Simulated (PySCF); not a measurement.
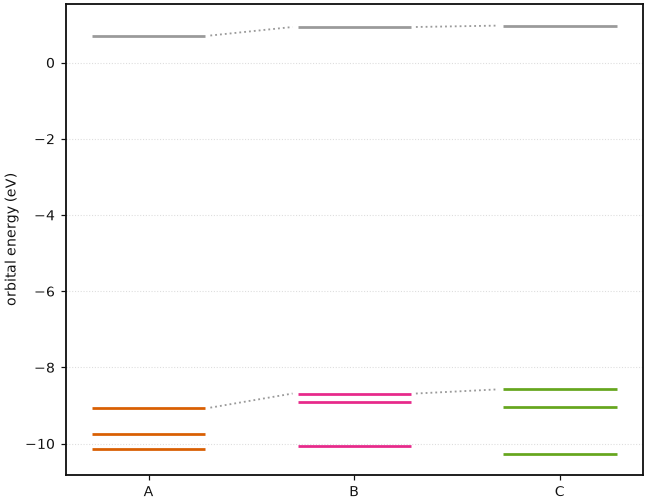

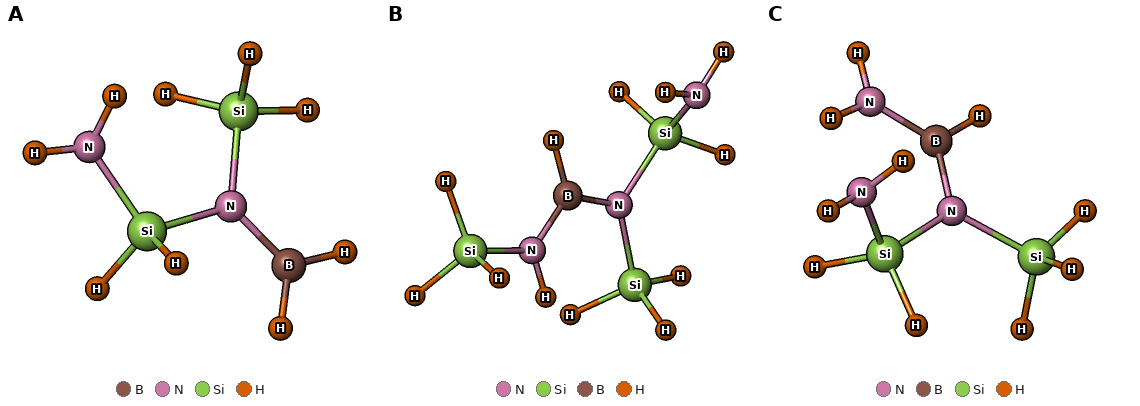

Related molecules: A is BSi₂N₂H₉, SMILES BN([SiH3])[SiH2]N; B is BSi₃N₃H₁₂, SMILES N[SiH2]N([SiH3])BN[SiH3]; C is BSi₂N₃H₁₀, SMILES NBN([SiH3])[SiH2]N. Frontier orbital energies, CAM-B3LYP/def2-SVPD in PySCF 2.14.0, at a GFN2-xTB geometry (no frequency check); drawn are at most three filled levels and, in grey, the LUMO with any level within 0.03 eV of it; dotted lines join the HOMOs and the LUMOs.

> What does the change do to the frontier levels?

From A to B the HOMO rises by 0.37 eV and the LUMO rises by 0.22 eV, so the separation goes from 9.77 to 9.62 eV. From A to C the HOMO rises by 0.48 eV and the LUMO rises by 0.26 eV, so the separation goes from 9.77 to 9.55 eV.

Limits of at least one run: empty levels above zero depend strongly on the basis; one conformer of a flexible molecule; the tight-binding geometry is rougher than a DFT one and adds to the error.

Timing: 3 timed runs behind this (TDDFT CAM-B3LYP/def2-SVPD; inputs of 14 to 19 atoms) needed 68 s to 3.2 min of wall time each, on one thread of Intel Xeon at 2.5 GHz. The hosts were shared with other jobs.
